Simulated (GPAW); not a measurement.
# Deformation density of TiCo

TiCo in the cubic space group Pm3̄m; a = 2.978 Å. The map shows the electron density less that of free, spherical, neutral atoms set at the same places, in a plane through a Co atom and its nearest Ti neighbour. It comes from a PBE density from GPAW (a 450 eV cutoff and 8 × 8 × 8 k-points). The cell and the atoms were relaxed with PBE first. The run is spin-polarised and started ferromagnetic. Orange marks more electrons than in the free atoms, purple fewer; grey discs hide the 0.65 Å about each nucleus in or near the plane.

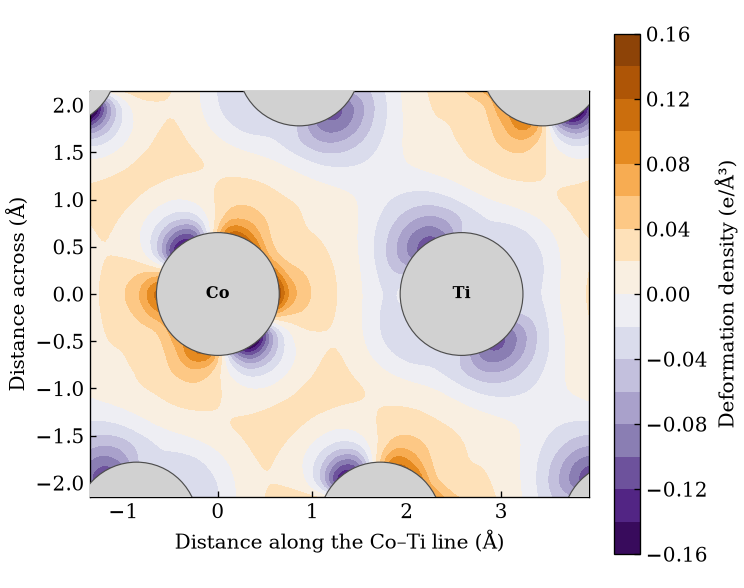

Co and Ti are 2.58 Å apart. Halfway between them the deformation density is 0.019 e/Å³. Summed over the region nearest to each atom, the charges are Co −0.20 e and Ti +0.20 e (positive: electrons lost). In the whole cell, more than half an ångström from the nuclei, the deformation density runs from −0.317 to 0.290 e/Å³. Whether TiCo takes this structure at room conditions isn't tested here.

Unless a measurement is named, the values are calculated.

Measured cost: 16 s on 4 MPI ranks of Arm Neoverse N1, shared host (GPAW, SCF and density, PBE, spin-polarised, TiCo, 2 atoms, k-mesh 8×8×8, cutoff 450 eV).
